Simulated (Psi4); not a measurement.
# CHNO (isocyanic acid) at MP2/jun-cc-pVTZ (density fitting, density fitting for correlation, sweep point 8)

What is the electronic atomisation energy of CHNO (isocyanic acid) at MP2/jun-cc-pVTZ (density fitting, density fitting for correlation, sweep point 8)? 

The calculation is run with Psi4 1.11.

## 1. The system as given

The species is CHNO (4 atoms), typed as a singlet with charge 0. SMILES: `N=C=O`. The shape is that of a PBE0-D4/def2-TZVP optimisation.

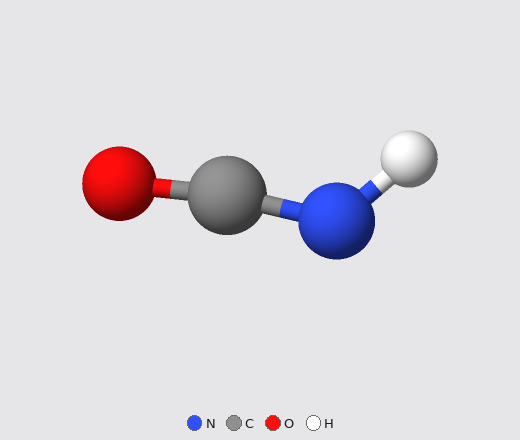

Viewed from a chosen angle; nitrogen blue, carbon grey, oxygen red, hydrogen white.

## 2. A single-point energy at MP2/jun-cc-pVTZ (density fitting, density fitting for correlation, sweep point 8) (run 1)

The input, input.in:

```
memory 1600 MB

molecule system {
  0 1
  N      0.95431169    -0.73850497    -0.79859826
  C     -0.87362039     0.30386796     0.08768329
  O     -2.76240165     1.21925130     0.72452100
  H      2.68152137    -0.78461429    -0.01360603
  units au
  symmetry c1
}

set basis jun-cc-pVTZ
set puream true
set scf_type df
set num_frozen_docc 3

energy_value, wavefunction = energy('mp2', return_wfn=True)
```

Command:

```
$ psi4 -n 1 input.in input.out
```

input.out:

```text
Psi4 1.11 release

   => Loading Basis Set <=

    Name: JUN-CC-PVTZ
    Role: ORBITAL
    Keyword: BASIS

         ---------------------------------------------------------
                                   SCF
                              RHF Reference
                        1 Threads,   1525 MiB Core
         ---------------------------------------------------------

  ==> Geometry <==

    Molecular point group: c1
    Full point group: C1

    Geometry (in Bohr), charge = 0, multiplicity = 1:

[... 93 lines left out ...]
   @DF-RHF iter SAD:  -166.96903067761519   -1.66969e+02   0.00000e+00
[... 7 lines left out ...]
   @DF-RHF iter   8:  -167.83205807032834   -2.30456e-06   2.46999e-06 DIIS
[... 36 lines left out ...]
    Nuclear Repulsion Energy =             59.4805940722005602
[... 64 lines left out ...]
	 Singles Energy            =      -0.0000000000000000 [Eh]
[... 12 lines left out ...]
	 SCS Total Energy          =    -168.3966520945714080 [Eh]
[... 2 lines left out ...]
	total time  =          0 seconds =       0.00 minutes

    Psi4 run time: 0:00:00.88
```

It took 1.5 s on 1 thread of AMD EPYC 9R45 (Zen 5), shared host; peak memory 0.25 GiB.

## 3. The C atom at the same level (run 2)

The input, job.dat:

```
memory 1600 mb

molecule {
  0 3
  C      0.00000000     0.00000000     0.00000000
  units au
  symmetry c1
}

set globals {
  basis jun-cc-pVTZ
  reference uhf
  puream true
  scf_type df
  num_frozen_docc 1
  maxiter 150
}

E = energy("mp2")
```

Run the same way, it converges to -37.75897 Eh (log not shown).

Runs 3 to 4 aren't shown in full; the table further down has their settings and results.

## 4. The O atom at the same level (run 5)

The input, calc.in:

```
memory 1.6 GB

molecule molecule1 {
  0 3
  O      0.00000000     0.00000000     0.00000000
  units bohr
  symmetry c1
}

set basis jun-cc-pVTZ
set reference uhf
set puream true
set scf_type df
set num_frozen_docc 1
set maxiter 150

E, wfn = energy('mp2', return_wfn=True)
```

Command:

```
$ psi4 -n 1 calc.in calc.out
```

calc.out:

```text
Psi4 1.11 release

   => Loading Basis Set <=

    Name: JUN-CC-PVTZ
    Role: ORBITAL
    Keyword: BASIS

         ---------------------------------------------------------
                                   SCF
                              UHF Reference
                        1 Threads,   1525 MiB Core
         ---------------------------------------------------------

  ==> Geometry <==

    Molecular point group: c1
    Geometry (in Bohr), charge = 0, multiplicity = 3:

[... 90 lines left out ...]
   @DF-UHF iter   1:   -67.69603772651939   -6.76960e+01   1.41010e-01 ADIIS
[... 8 lines left out ...]
   @DF-UHF iter  10:   -74.81277319232902   -3.72069e-10   9.17312e-08 DIIS
[... 41 lines left out ...]
    Final Occupation by Irrep:
[... 74 lines left out ...]
	 Reference Energy          =     -74.8127731923417230 [Eh]
[... 13 lines left out ...]
	 SCS Total Energy          =     -74.9551470997293450 [Eh]
[... 2 lines left out ...]
	total time  =          0 seconds =       0.00 minutes

    Psi4 run time: 0:00:00.34
```

Run time: 0.96 s. Hardware: 1 thread of AMD EPYC 9R45 (Zen 5), shared host; peak memory 0.2 GiB.

## 5. The series

| run | level | frozen core orbitals | SCF iteration cap | fitting correlation | partner | energy (Eh) | HOMO energy (eV) | LUMO energy (eV) | correlation energy (mEh) | wall time |
| --- | --- | --- | --- | --- | --- | --- | --- | --- | --- | --- |
| 1 | MP2/jun-cc-pVTZ (density fitting, density fitting for correlation, sweep point 8) | 3 | – | density fitting | base | -168.412747 | -12.38 | 1.21 | -580.7 | 1.5 s |
| 2 | UMP2/jun-cc-pVTZ (density fitting, density fitting for correlation, sweep point 8) | 1 | 150 | density fitting | atoms | -37.758969 | -11.94 | 0.48 | -67.2 | 0.96 s |
| 3 | UHF/jun-cc-pVTZ (density fitting, sweep point 8) | 0 | 150 | – | atoms | -0.499810 | -13.60 | – | – | 0.68 s |
| 4 | UMP2/jun-cc-pVTZ (density fitting, density fitting for correlation, sweep point 8) | 1 | 150 | density fitting | atoms | -54.497662 | -15.53 | 2.10 | -96.5 | 0.92 s |
| 5 | UMP2/jun-cc-pVTZ (density fitting, density fitting for correlation, sweep point 8) | 1 | 150 | density fitting | atoms | -74.957289 | -14.19 | 1.76 | -144.5 | 0.96 s |

## 6. Outcome

At MP2/jun-cc-pVTZ (density fitting, density fitting for correlation, sweep point 8), 3 core orbitals frozen:

```
                                                          quantity         value
                                              O atom: total energy  -74.95729 Eh
O atom: HOMO energy (Hartree–Fock orbitals) (highest over α and β)     -14.19 eV
 O atom: LUMO energy (Hartree–Fock orbitals) (lowest over α and β)       1.76 eV
                O atom: correlation energy (1 core orbital frozen)    -144.5 mEh
                                                      O atom: ⟨S²⟩         2.009
                                     electronic atomisation energy     19.021 eV
```

**Reading.** Taking the molecule apart into free atoms costs 19.02 eV (1835 kJ/mol), before zero-point energy and without spin-orbit coupling. All runs together took 5 s, the longest 1.5 s.
